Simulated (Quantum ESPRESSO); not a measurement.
# λ and ρ(T) of ZrC (Fm-3m) from pw.x, ph.x and EPW

Aim: the electron–phonon coupling and the phonon-limited resistivity of ZrC (Fm-3m), by Wannier interpolation to fine meshes.

Method: DFT PBE, scalar-relativistic, plane waves, PseudoDojo 0.4.1 norm-conserving pseudopotentials, in Quantum ESPRESSO 7.5.

### 1. The structure

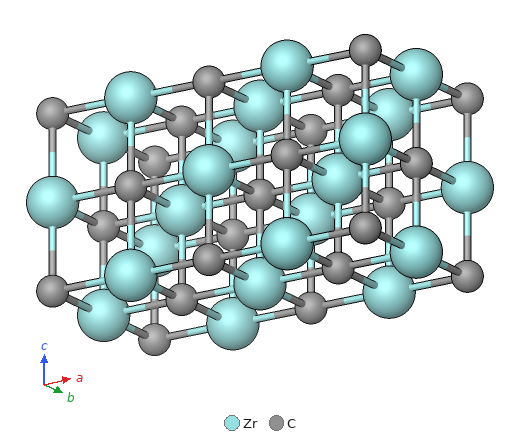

The cell as given, from a free direction (zirconium light teal, carbon grey). 2×1×1 cells are drawn. This picture shows the conventional cell, with its axes. Some periodic images of atoms are drawn too.

### 2. Relaxation

The cell is relaxed under the functional used for all that follows.

File relax.in:

```
 &control
    calculation='vc-relax',
    prefix='x',
    outdir='./tmp',
    pseudo_dir='./pseudo',
    tprnfor=.true.,
    tstress=.true.,
    etot_conv_thr=1.0d-05,
    forc_conv_thr=4.0d-04,
 /
 &system
    ibrav=0,
    nat=2,
    ntyp=2,
    ecutwfc=82.0,
    occupations='smearing',
    smearing='mv',
    degauss=0.02,
 /
 &electrons
    conv_thr=1.0d-11,
 /
 &ions
 /
 &cell
    press_conv_thr=0.4,
 /
ATOMIC_SPECIES
 Zr     91.2240  Zr.upf
 C      12.0110  C.upf
CELL_PARAMETERS angstrom
     0.000000000    2.365000000    2.365000000
     2.365000000    0.000000000    2.365000000
     2.365000000    2.365000000    0.000000000
ATOMIC_POSITIONS crystal
 Zr     0.500000000   0.500000000   0.500000000
 C      0.000000000   0.000000000   0.000000000
K_POINTS automatic
 9 9 9 0 0 0
```

Launch:

```sh
OMP_NUM_THREADS=1 mpirun -n 8 pw.x -nk 8 -in relax.in > relax.out
```

Output:

```text
Program PWSCF v.7.5

     This program is part of the open-source Quantum ESPRESSO suite
     for quantum simulation of materials; please cite
         "P. Giannozzi et al., J. Phys.:Condens. Matter 21 395502 (2009);
         "P. Giannozzi et al., J. Phys.:Condens. Matter 29 465901 (2017);
         "P. Giannozzi et al., J. Chem. Phys. 152 154105 (2020);
     in publications or presentations arising from this work. More details at

     Message from routine setup:
     using ibrav=0 with symmetry is DISCOURAGED, use correct ibrav instead

     G-vector sticks info
     --------------------
     sticks:   dense  smooth     PW     G-vecs:    dense   smooth      PW
     Sum         913     913    271                17933    17933    2975

     Using Slab Decomposition

     bravais-lattice index     =            0
     lattice parameter (alat)  =       6.3204  a.u.
     unit-cell volume          =     178.5336 (a.u.)^3
     number of atoms/cell      =            2
     number of atomic types    =            2
     number of electrons       =        16.00
     number of Kohn-Sham states=           12
     kinetic-energy cutoff     =      82.0000  Ry
     charge density cutoff     =     328.0000  Ry
     scf convergence threshold =      1.0E-11
     mixing beta               =       0.7000
     number of iterations used =            8  plain     mixing
     energy convergence thresh.=      1.0E-05
     force convergence thresh. =      4.0E-04
     press convergence thresh. =      4.0E-01
     Exchange-correlation= PBE
                           (   1   4   3   4   0   0   0)
     nstep                     =           50

     celldm(1)=   6.320406  celldm(2)=   0.000000  celldm(3)=   0.000000
     celldm(4)=   0.000000  celldm(5)=   0.000000  celldm(6)=   0.000000

     crystal axes: (cart. coord. in units of alat)
               a(1) = (   0.000000   0.707107   0.707107 )
               a(2) = (   0.707107   0.000000   0.707107 )
               a(3) = (   0.707107   0.707107   0.000000 )
[...]
estimated scf accuracy    <       0.00002514 Ry
     estimated scf accuracy    <       0.00003602 Ry
     estimated scf accuracy    <       0.00003852 Ry
     estimated scf accuracy    <       0.00000456 Ry
     estimated scf accuracy    <       0.00000298 Ry
     estimated scf accuracy    <       0.00000225 Ry
     estimated scf accuracy    <       0.00000231 Ry
     estimated scf accuracy    <       0.00000037 Ry
     estimated scf accuracy    <       0.00000036 Ry
     estimated scf accuracy    <       0.00000048 Ry
     estimated scf accuracy    <       0.00000004 Ry
     estimated scf accuracy    <       0.00000002 Ry
     estimated scf accuracy    <       0.00000002 Ry
     estimated scf accuracy    <          2.5E-09 Ry
     estimated scf accuracy    <       0.00000001 Ry
     estimated scf accuracy    <          2.2E-11 Ry
     estimated scf accuracy    <          1.5E-12 Ry
     estimated scf accuracy    <          6.2E-13 Ry
     estimated scf accuracy    <          1.0E-12 Ry
     estimated scf accuracy    <          3.4E-13 Ry
     the Fermi energy is    14.8541 ev
!    total energy              =    -113.41574668 Ry
     estimated scf accuracy    <          5.4E-14 Ry
     convergence has been achieved in  27 iterations
          total   stress  (Ry/bohr**3)                   (kbar)     P=       -0.14
   JOB DONE.
```

Run time: 18 s. Hardware: 8 MPI ranks of Arm Neoverse V1, shared host; 2.4 min of CPU time.

This step gave:

- free energy: -1543.0998 eV
- pressure: -0.01400 GPa
- volume per atom: 13.06 Å³/atom

The volume ends at 13.06 Å³ an atom, -1.3 % from the start.

### 3. Ground state

Linear response needs a tightly converged ground state.

File scf.in:

```
 &control
    calculation='scf',
    prefix='x',
    outdir='./tmp',
    pseudo_dir='./pseudo',
    tprnfor=.true.,
    tstress=.true.,
 /
 &system
    ibrav=0,
    nat=2,
    ntyp=2,
    ecutwfc=82.0,
    occupations='smearing',
    smearing='mv',
    degauss=0.02,
 /
 &electrons
    conv_thr=1.0d-12,
 /
ATOMIC_SPECIES
 Zr     91.2240  Zr.upf
 C      12.0110  C.upf
CELL_PARAMETERS angstrom
     0.000000000    2.354703500    2.354703500
     2.354703500    0.000000000    2.354703500
     2.354703500    2.354703500    0.000000000
ATOMIC_POSITIONS crystal
 Zr     0.500000000   0.500000000   0.500000000
 C      0.000000000   0.000000000   0.000000000
K_POINTS automatic
 9 9 9 0 0 0
```

Launch:

```sh
OMP_NUM_THREADS=1 mpirun -n 8 pw.x -nk 8 -in scf.in > scf.out
```

Output:

```text
[banner, memory and clock lines left out]
[...]
estimated scf accuracy    <       0.00332098 Ry
     estimated scf accuracy    <       0.00031368 Ry
     estimated scf accuracy    <       0.00000463 Ry
     estimated scf accuracy    <       0.00000749 Ry
     estimated scf accuracy    <       0.00000322 Ry
     estimated scf accuracy    <       0.00000225 Ry
     estimated scf accuracy    <       0.00000043 Ry
     estimated scf accuracy    <       0.00000028 Ry
     estimated scf accuracy    <       0.00000022 Ry
     estimated scf accuracy    <       0.00000064 Ry
     estimated scf accuracy    <       0.00000018 Ry
     estimated scf accuracy    <       0.00000007 Ry
     estimated scf accuracy    <       0.00000005 Ry
     estimated scf accuracy    <       0.00000002 Ry
     estimated scf accuracy    <       0.00000002 Ry
     estimated scf accuracy    <          1.9E-09 Ry
     estimated scf accuracy    <          6.1E-10 Ry
     estimated scf accuracy    <          3.1E-11 Ry
     estimated scf accuracy    <          4.2E-11 Ry
     estimated scf accuracy    <          6.8E-12 Ry
     the Fermi energy is    14.8541 ev
!    total energy              =    -113.41574668 Ry
     estimated scf accuracy    <          4.9E-13 Ry
     convergence has been achieved in  25 iterations
          total   stress  (Ry/bohr**3)                   (kbar)     P=       -0.14
```

Elapsed: 7 s, on 8 MPI ranks; 56 s of CPU time.

Numbers from this step:

| Quantity | Value |
| --- | --- |
| Fermi energy | 14.85 eV |

The Fermi level lies at 14.85 eV and the pressure is -0.014 GPa.

(Continued in part 2 of 5.)

[The logs of pw.x and epw.x are selected lines.]

[Logs are printed without paths, hosts, clocks, repeated set-up lines and the standing remarks that a program may print on its own settings, such as how far it seeks lower states.]

[Hosts, paths, dates, database ids (printed as entryN), source tags and the programs' standing remarks are cut or masked in the printed files.]
